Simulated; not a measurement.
**Geometry relaxation of TiC₆₄ (part 1 of 2)**

TiC₆₄ (defect cell, 65 atoms in the cell), computed with DFT, PBEsol, PAW, plane waves.

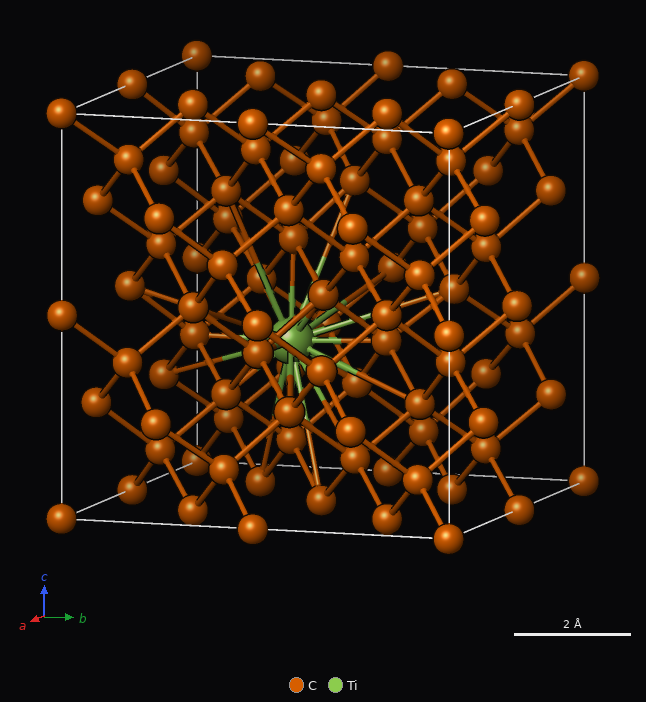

**Figure 1.** The starting structure (ball-and-stick view of the cell of the calculation, seen slightly off an axis). An atom can appear more than once, as a periodic image.

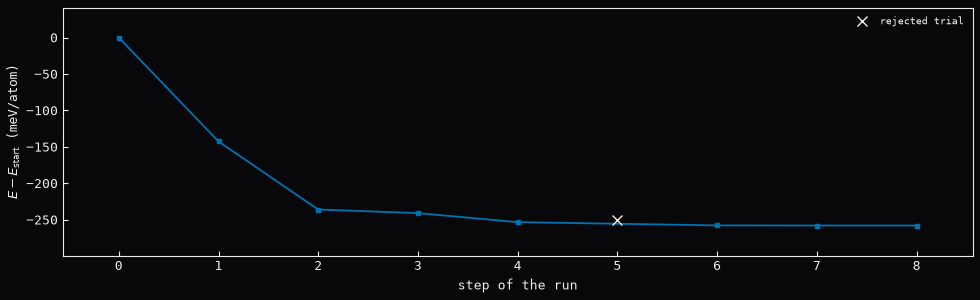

**Figure 2.** Progress of the relaxation, step by step (the first geometry is step 0 here and step 1 in the log).

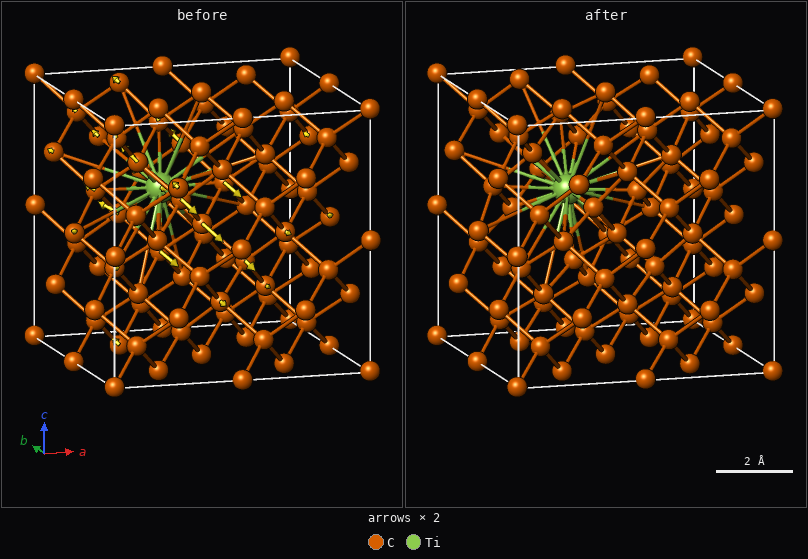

**Figure 3.** Before (left) and after (right) the relaxation, at one scale (ball-and-stick view of the cell of the calculation (origin shifted), seen slightly off an axis). The yellow arrows give the displacements, magnified 2 times. The energy falls by 258 meV per atom in 8 geometry steps. Largest force component: 12 eV/Å at the start, 0.027 eV/Å at the end. The line search rejected the trial step at point 5 (counted from 0) and went back. The largest move is that of C53, 0.40 Å. By element the largest moves are C 0.40 Å, Ti 0.10 Å. The lattice vectors keep their values. Among the contacts that change: C25–C35 1.547 → 2.228 Å, C18–C41 1.566 → 2.229 Å, C8–C61 1.580 → 2.226 Å, C53–Ti65 1.515 → 1.817 Å. Bonds break: C18–C41 (1.57 → 2.23 Å), C25–C35 (1.55 → 2.23 Å), C8–C61 (1.58 → 2.23 Å). Among the angles that change: C11–C35–Ti65 176.8° → 155.4°, C16–C8–Ti65 174.7° → 155.4°, C54–C26–Ti65 123.7° → 111.0°. (Atoms are counted from 1 in the order of the input.)

The input and output of the run follow.

Input file
```yaml
crystal:
  lattice:
    - [7.107606, 0.000000, 0.000000]
    - [0.000000, 7.107606, 0.000000]
    - [0.000000, 0.000000, 7.107606]
  atoms:
    - { symbol: C, position: [0.000211, 0.998845, 0.999724] }
    - { symbol: C, position: [0.995237, 0.998725, 0.500471] }
    - { symbol: C, position: [0.002305, 0.493850, 0.998891] }
    - { symbol: C, position: [0.998176, 0.504506, 0.501720] }
    - { symbol: C, position: [0.494588, 0.005087, 0.999345] }
    - { symbol: C, position: [0.500456, 0.001008, 0.503559] }
    - { symbol: C, position: [0.499944, 0.495390, 0.998467] }
    - { symbol: C, position: [0.496218, 0.499978, 0.505787] }
    - { symbol: C, position: [0.117807, 0.122540, 0.128209] }
    - { symbol: C, position: [0.126002, 0.123332, 0.621519] }
    - { symbol: C, position: [0.128249, 0.629755, 0.122585] }
    - { symbol: C, position: [0.125306, 0.626066, 0.622997] }
    - { symbol: C, position: [0.628803, 0.124478, 0.123564] }
    - { symbol: C, position: [0.623002, 0.124826, 0.629570] }
    - { symbol: C, position: [0.624255, 0.626607, 0.125479] }
    - { symbol: C, position: [0.625258, 0.624682, 0.622546] }
    - { symbol: C, position: [0.249647, 0.250518, 0.997407] }
    - { symbol: C, position: [0.248427, 0.252940, 0.497023] }
    - { symbol: C, position: [0.250523, 0.745912, 0.002335] }
    - { symbol: C, position: [0.251011, 0.751556, 0.497355] }
    - { symbol: C, position: [0.746834, 0.249824, 0.997245] }
    - { symbol: C, position: [0.747307, 0.250788, 0.498007] }
    - { symbol: C, position: [0.748648, 0.752187, 0.000981] }
    - { symbol: C, position: [0.750617, 0.752257, 0.504236] }
    - { symbol: C, position: [0.373693, 0.373870, 0.125246] }
    - { symbol: C, position: [0.369482, 0.377839, 0.621243] }
    - { symbol: C, position: [0.374224, 0.876254, 0.127576] }
    - { symbol: C, position: [0.373779, 0.877320, 0.624251] }
    - { symbol: C, position: [0.877525, 0.375963, 0.122534] }
    - { symbol: C, position: [0.878853, 0.372853, 0.626303] }
    - { symbol: C, position: [0.876748, 0.876265, 0.121963] }
    - { symbol: C, position: [0.872303, 0.879974, 0.625964] }
    - { symbol: C, position: [0.246477, 0.000226, 0.248749] }
    - { symbol: C, position: [0.250715, 0.001065, 0.752280] }
    - { symbol: C, position: [0.250249, 0.499916, 0.252812] }
    - { symbol: C, position: [0.252289, 0.495163, 0.752369] }
    - { symbol: C, position: [0.747323, 0.000696, 0.250991] }
    - { symbol: C, position: [0.742978, 0.002726, 0.748739] }
    - { symbol: C, position: [0.750521, 0.500217, 0.252538] }
    - { symbol: C, position: [0.749469, 0.498107, 0.750491] }
    - { symbol: C, position: [0.378935, 0.126468, 0.372400] }
    - { symbol: C, position: [0.377942, 0.123921, 0.870049] }
    - { symbol: C, position: [0.378436, 0.621411, 0.381259] }
    - { symbol: C, position: [0.377545, 0.622298, 0.878190] }
    - { symbol: C, position: [0.872489, 0.124788, 0.372943] }
    - { symbol: C, position: [0.870272, 0.127071, 0.873643] }
    - { symbol: C, position: [0.876621, 0.627569, 0.377191] }
    - { symbol: C, position: [0.875700, 0.626412, 0.876225] }
    - { symbol: C, position: [0.997370, 0.241842, 0.244713] }
    - { symbol: C, position: [0.996995, 0.250269, 0.752656] }
    - { symbol: C, position: [0.002123, 0.746879, 0.252473] }
    - { symbol: C, position: [0.000455, 0.751650, 0.753194] }
    - { symbol: C, position: [0.499559, 0.249104, 0.248629] }
    - { symbol: C, position: [0.496682, 0.248179, 0.750025] }
    - { symbol: C, position: [0.497790, 0.749403, 0.249021] }
    - { symbol: C, position: [0.500496, 0.747448, 0.751128] }
    - { symbol: C, position: [0.122412, 0.377155, 0.373254] }
    - { symbol: C, position: [0.123280, 0.377144, 0.876591] }
    - { symbol: C, position: [0.124036, 0.877674, 0.375766] }
    - { symbol: C, position: [0.126686, 0.875915, 0.877798] }
    - { symbol: C, position: [0.624068, 0.374864, 0.373781] }
    - { symbol: C, position: [0.629307, 0.371477, 0.876194] }
    - { symbol: C, position: [0.627613, 0.874006, 0.376527] }
    - { symbol: C, position: [0.622445, 0.873391, 0.872041] }
    - { symbol: Ti, position: [0.375574, 0.373626, 0.369397] }
  symmetry: { detect: false }
kpoints:
  mp_grid: { grid: [1, 1, 1], shift: [0.25, 0.25, 0.25] }
hamiltonian:
  xc: pbesol
scf:
  occupations: { method: fermi_dirac, width: 0.01 }
relax:
  f_tol: 0.03
  max_steps: 80
  escape_saddle: false
  adjacent_minimum: "off"
output:
  forces: true
  eigenvalues: true
  populations: true
  write_density: true
  write_potential: true
  elf: true
  volumetric_format: npy
```

Launched with:
```bash
dft run in.yaml --threads 4 --pin off --max-ram 42750MiB --runs-dir r --events-out ev --progress --plain --backend cuda --devices 0, --max-vram 37GiB
```

What the program printed
```
Pseudopotentials: kind: paw
Functional definition: PBEsol
  exchange = pbesol_x
  correlation = pbesol_c
Crystal: 65 atoms, lattice volume = 359.062 Å³
Basis set: ecut = 420 eV, 7075 PW (Γ), exchange–correlation on 96×96×96 points (8 copies of the dense FFT grid, shifted against one another)
Bands: 199, of which v1, the nominal top of the filled ones, is band 134 counted from 1 (133 counted from 0)
Symmetry: 1 space group operations
k-points: 1
Non-local potential: C, projectors of the file, l = 0: 2, l = 1: 2, l = 2: 1
Non-local potential: Ti, projectors of the file, l = 0: 3, l = 1: 2, l = 2: 3, l = 3: 1
PAW form: soft (Blöchl's): semilocal exchange-correlation on the pseudo side does not see the compensation charge
PAW frozen core: C, regenerated for the run's functional, and the local potential with it (the file was generated under x = pbe(κ = 0.804, μ = 0.2195149727645171), c = pbe(β = 0.06672455060314922))
PAW frozen core: Ti, regenerated for the run's functional, and the local potential with it (the file was generated under x = pbe(κ = 0.804, μ = 0.2195149727645171), c = pbe(β = 0.06672455060314922))
PAW one-centre angular grid: C, 110 points (default); XC on 64 Gauss nodes
PAW one-centre angular grid: Ti, 590 points (default); XC on 64 Gauss nodes
Initial density: superposition of atomic densities (neutral atoms: chi_scale 0, normalization atom), corrected by the library's trained network
Initial wavefunctions: pseudopotential atomic-orbital guess
Functional: x = pbesol(κ = 0.804, μ = 0.12345679012345678), c = pbesol(β = 0.046)
SCF iter   1: F=—  HF=-18227.716413 eV  |F-HF|=—  |Δ(HF+E_count)|=         —  Δρ=3.15e-2  dr2=3.34e0  ethr=1.77e-3  ⟨swp⟩=5.0  Hψ=795  notcnv=0  defer=50
preconditioner: auto → Resta (q_TF=auto, 2.598 Å⁻¹)  ε∞=4.5  [insulator: Δε(μ)=0.164 eV  Ē_g=16.816 eV  σ=0.010 eV  W_gap=1.00  n_scr=92 (ndim 8)  ℏωp=31.6 eV  f_vac=0.000  D(μ)=0.11/eV (n_scr^D=0)  ε∞_Penn≈4.5]
SCF iter   2: F=—  HF=-18226.987443 eV  |F-HF|=—  |Δ(HF+E_count)|=   7.29e-1  Δρ=1.28e-2  dr2=6.55e-1  ethr=1.25e-3  ⟨swp⟩=2.0  Hψ=369  notcnv=0  defer=58
SCF iter   3: F=—  HF=-18226.821938 eV  |F-HF|=—  |Δ(HF+E_count)|=   1.66e-1  Δρ=4.77e-3  dr2=7.81e-2  ethr=2.45e-4  ⟨swp⟩=3.0  Hψ=288  notcnv=0  defer=58
SCF iter   4: F=—  HF=-18226.824023 eV  |F-HF|=—  |Δ(HF+E_count)|=   2.08e-3  Δρ=8.17e-3  dr2=1.60e-1  ethr=2.92e-5  ⟨swp⟩=4.0  Hψ=376  notcnv=0  defer=56
SCF iter   5: F=—  HF=-18226.812466 eV  |F-HF|=—  |Δ(HF+E_count)|=   1.16e-2  Δρ=1.60e-3  dr2=7.08e-3  ethr=2.92e-5  ⟨swp⟩=2.0  Hψ=144  notcnv=0  defer=56
SCF iter   6: F=—  HF=-18226.813218 eV  |F-HF|=—  |Δ(HF+E_count)|=   7.52e-4  Δρ=8.83e-4  dr2=4.20e-3  ethr=2.64e-6  ⟨swp⟩=2.0  Hψ=280  notcnv=0  defer=56
SCF iter   7: F=—  HF=-18226.813006 eV  |F-HF|=—  |Δ(HF+E_count)|=   2.12e-4  Δρ=9.75e-4  dr2=1.83e-3  ethr=1.57e-6  ⟨swp⟩=2.0  Hψ=145  notcnv=0  defer=56
SCF iter   8: F=—  HF=-18226.812819 eV  |F-HF|=—  |Δ(HF+E_count)|=   1.87e-4  Δρ=5.46e-4  dr2=1.33e-3  ethr=6.83e-7  ⟨swp⟩=1.0  Hψ=199  notcnv=0  defer=56
SCF iter   9: F=—  HF=-18226.812792 eV  |F-HF|=—  |Δ(HF+E_count)|=   2.76e-5  Δρ=5.23e-4  dr2=1.09e-3  ethr=4.96e-7  ⟨swp⟩=1.0  Hψ=143  notcnv=0  defer=56
SCF iter  10: F=—  HF=-18226.812718 eV  |F-HF|=—  |Δ(HF+E_count)|=   7.32e-5  Δρ=2.07e-4  dr2=1.96e-4  ethr=4.06e-7  ⟨swp⟩=1.0  Hψ=143  notcnv=0  defer=56
SCF iter  11: F=—  HF=-18226.812701 eV  |F-HF|=—  |Δ(HF+E_count)|=   1.69e-5  Δρ=6.32e-5  dr2=2.29e-5  ethr=7.30e-8  ⟨swp⟩=2.0  Hψ=145  notcnv=0  defer=56
SCF iter  12: F=-18226.812695 eV  HF=-18226.812699 eV  |F-HF|=3.39e-6  |Δ(HF+E_count)|=   2.88e-6  Δρ=3.25e-5  dr2=4.36e-6  ethr=8.40e-9  ⟨swp⟩=19.0  Hψ=1764  notcnv=0
SCF 1 converged in 12 iterations: F = -18226.812695 eV  dr2 = 4.36e-6
  Residual-converged pass: ⟨swp⟩=1.0  Hψ=203  notcnv=0  max |occ|·‖R‖ = 6.8e-9 eV (tolerance 1.0e-8 eV)  dr2=4.36e-6  dr2_onsite=1.76e-7  max |Δocc| = 2.8e-11
  greatest PAW one-centre occupation: 1.018 electrons in one spin orbital (limit 2), on the Ti atom at site 64 (counted from 0), in its partial waves of l = 1
relax step   1: F+E_penalty+E_count = -18226.81269517 eV  Δ(F+E_penalty+E_count) = +0.000e0 eV  max|allowed force component| = 1.177e1 eV/Å  Δτ_max = 0.0000 Å  (12 SCF iters, dr2 threshold 2.25e-5 eV, accepted)
Initial density: handed on by an earlier stage of this run
Initial wavefunctions: those handed on with the density
iter 1 solved again at ethr=9.49e-4 eV; its pass at ethr=3.10e-3 eV (dr2=2.54e0 eV) is discarded
SCF iter   1: F=—  HF=-18236.568651 eV  |F-HF|=—  |Δ(HF+E_count)|=         —  Δρ=2.35e-2  dr2=2.49e0  ethr=9.49e-4  ⟨swp⟩=1.0  Hψ=707  notcnv=0  defer=55
preconditioner: auto → Resta (q_TF=auto, 2.598 Å⁻¹)  ε∞=4.5  [insulator: Δε(μ)=0.181 eV  Ē_g=16.826 eV  σ=0.010 eV  W_gap=1.00  n_scr=92 (ndim 8)  ℏωp=31.6 eV  f_vac=0.000  D(μ)=0.05/eV (n_scr^D=0)  ε∞_Penn≈4.5]
SCF iter   2: F=—  HF=-18236.195419 eV  |F-HF|=—  |Δ(HF+E_count)|=   3.73e-1  Δρ=1.10e-2  dr2=5.36e-1  ethr=9.29e-4  ⟨swp⟩=2.0  Hψ=154  notcnv=0  defer=55
SCF iter   3: F=—  HF=-18236.079654 eV  |F-HF|=—  |Δ(HF+E_count)|=   1.16e-1  Δρ=1.69e-3  dr2=1.45e-2  ethr=2.00e-4  ⟨swp⟩=3.0  Hψ=274  notcnv=0  defer=56
SCF iter   4: F=—  HF=-18236.078924 eV  |F-HF|=—  |Δ(HF+E_count)|=   7.30e-4  Δρ=1.42e-3  dr2=4.36e-3  ethr=5.42e-6  ⟨swp⟩=2.0  Hψ=286  notcnv=0  defer=56
relax step   2: F+E_penalty+E_count = -18236.07840329 eV  Δ(F+E_penalty+E_count) = -9.266e0 eV  max|allowed force component| = 6.859e0 eV/Å  Δτ_max = 0.1120 Å  (7 SCF iters, dr2 threshold 1.00e-4 eV, accepted)
preconditioner: auto → Resta (q_TF=auto, 2.598 Å⁻¹)  ε∞=4.4  [insulator: Δε(μ)=1.246 eV  Ē_g=17.287 eV  σ=0.010 eV  W_gap=1.00  n_scr=92 (ndim 8)  ℏωp=32.0 eV  f_vac=0.000  D(μ)=0.00/eV (n_scr^D=0)  ε∞_Penn≈4.4]
relax step   3: F+E_penalty+E_count = -18242.15244352 eV  Δ(F+E_penalty+E_count) = -6.074e0 eV  max|allowed force component| = 3.810e0 eV/Å  Δτ_max = 0.2000 Å  (6 SCF iters, dr2 threshold 1.00e-4 eV, accepted)
preconditioner: auto → Resta (q_TF=auto, 2.598 Å⁻¹)  ε∞=4.4  [insulator: Δε(μ)=1.431 eV  Ē_g=17.274 eV  σ=0.010 eV  W_gap=1.00  n_scr=92 (ndim 8)  ℏωp=32.0 eV  f_vac=0.000  D(μ)=0.00/eV (n_scr^D=0)  ε∞_Penn≈4.4]
relax step   4: F+E_penalty+E_count = -18242.47259661 eV  Δ(F+E_penalty+E_count) = -3.202e-1 eV  max|allowed force component| = 3.555e0 eV/Å  Δτ_max = 0.1520 Å  (6 SCF iters, dr2 threshold 1.00e-4 eV, accepted)
preconditioner: auto → Resta (q_TF=auto, 2.598 Å⁻¹)  ε∞=4.4  [insulator: Δε(μ)=2.252 eV  Ē_g=17.144 eV  σ=0.010 eV  W_gap=1.00  n_scr=92 (ndim 8)  ℏωp=31.8 eV  f_vac=0.000  D(μ)=0.00/eV (n_scr^D=0)  ε∞_Penn≈4.4]
relax step   5: F+E_penalty+E_count = -18243.27734530 eV  Δ(F+E_penalty+E_count) = -8.047e-1 eV  max|allowed force component| = 1.506e0 eV/Å  Δτ_max = 0.1199 Å  (6 SCF iters, dr2 threshold 1.00e-4 eV, accepted)
preconditioner: auto → Resta (q_TF=auto, 2.598 Å⁻¹)  ε∞=4.5  [insulator: Δε(μ)=1.669 eV  Ē_g=16.784 eV  σ=0.010 eV  W_gap=1.00  n_scr=92 (ndim 8)  ℏωp=31.6 eV  f_vac=0.000  D(μ)=0.00/eV (n_scr^D=0)  ε∞_Penn≈4.5]
relax step   6: F+E_penalty+E_count = -18243.10534334 eV  Δ(F+E_penalty+E_count) = +1.720e-1 eV  max|allowed force component| = 1.602e0 eV/Å  Δτ_max = 0.1180 Å  (6 SCF iters, dr2 threshold 1.00e-4 eV, rejected (line search))
preconditioner: auto → Resta (q_TF=auto, 2.598 Å⁻¹)  ε∞=4.4  [insulator: Δε(μ)=2.009 eV  Ē_g=17.153 eV  σ=0.010 eV  W_gap=1.00  n_scr=92 (ndim 8)  ℏωp=31.8 eV  f_vac=0.000  D(μ)=0.00/eV (n_scr^D=0)  ε∞_Penn≈4.4]
relax step   7: F+E_penalty+E_count = -18243.56876877 eV  Δ(F+E_penalty+E_count) = -2.914e-1 eV  max|allowed force component| = 2.051e-1 eV/Å  Δτ_max = 0.0512 Å  (6 SCF iters, accepted)
SCF iter   1: F=—  HF=-18243.577692 eV  |F-HF|=—  |Δ(HF+E_count)|=         —  Δρ=1.23e-3  dr2=3.69e-3  ethr=1.56e-5  ⟨swp⟩=3.0  Hψ=371  notcnv=0  defer=61
preconditioner: auto → Resta (q_TF=auto, 2.598 Å⁻¹)  ε∞=4.5  [insulator: Δε(μ)=2.009 eV  Ē_g=17.136 eV  σ=0.010 eV  W_gap=1.00  n_scr=92 (ndim 8)  ℏωp=31.8 eV  f_vac=0.000  D(μ)=0.00/eV (n_scr^D=0)  ε∞_Penn≈4.5]
SCF iter   2: F=—  HF=-18243.576817 eV  |F-HF|=—  |Δ(HF+E_count)|=   8.75e-4  Δρ=6.11e-4  dr2=8.40e-4  ethr=1.38e-6  ⟨swp⟩=1.0  Hψ=229  notcnv=0  defer=61
SCF iter   3: F=—  HF=-18243.577128 eV  |F-HF|=—  |Δ(HF+E_count)|=   3.11e-4  Δρ=5.19e-5  dr2=8.91e-6  ethr=3.13e-7  ⟨swp⟩=2.0  Hψ=234  notcnv=0  defer=61
iter 4 did not close the SCF: its close was put off for the readings that it lacked (scf_convergence_deferred on its scf_iter line)
SCF iter   4: F=-18243.577127 eV  HF=-18243.577127 eV  |F-HF|=3.80e-7  |Δ(HF+E_count)|=   1.06e-6  Δρ=1.28e-5  dr2=6.45e-7  ethr=3.33e-9  ⟨swp⟩=2.0  Hψ=271  notcnv=0  defer=61
iter 5 did not close the SCF: its close was put off for the readings that it lacked (scf_convergence_deferred on its scf_iter line)
SCF iter   5: F=-18243.577127 eV  HF=-18243.577127 eV  |F-HF|=8.31e-9  |Δ(HF+E_count)|=   1.08e-7  Δρ=1.90e-6  dr2=1.52e-8  ethr=2.41e-10  ⟨swp⟩=2.0  Hψ=206  notcnv=0  defer=61
SCF iter   6: F=-18243.577127 eV  HF=-18243.577127 eV  |F-HF|=2.55e-10  |Δ(HF+E_count)|=   1.52e-9  Δρ=3.98e-7  dr2=4.53e-10  ethr=5.68e-12  ⟨swp⟩=12.0  Hψ=1298  notcnv=0
SCF 8 converged in 6 iterations: F = -18243.577127 eV  dr2 = 4.53e-10
  greatest PAW one-centre occupation: 1.002 electrons in one spin orbital (limit 2), on the Ti atom at site 64 (counted from 0), in its partial waves of l = 1
relax step   8: F+E_penalty+E_count = -18243.57712688 eV  Δ(F+E_penalty+E_count) = -8.358e-3 eV  max|allowed force component| = 8.217e-2 eV/Å  Δτ_max = 0.0055 Å  (6 SCF iters, dr2 threshold 2.63e-6 eV, accepted)
```

Cost: the PBEsol relaxation behind this (65 atoms in its input) took 8.5 s of wall time on one NVIDIA H100 GPU, with 4 threads of AMD EPYC 7R13. The host was shared, so the time is rough. The program was a development build.
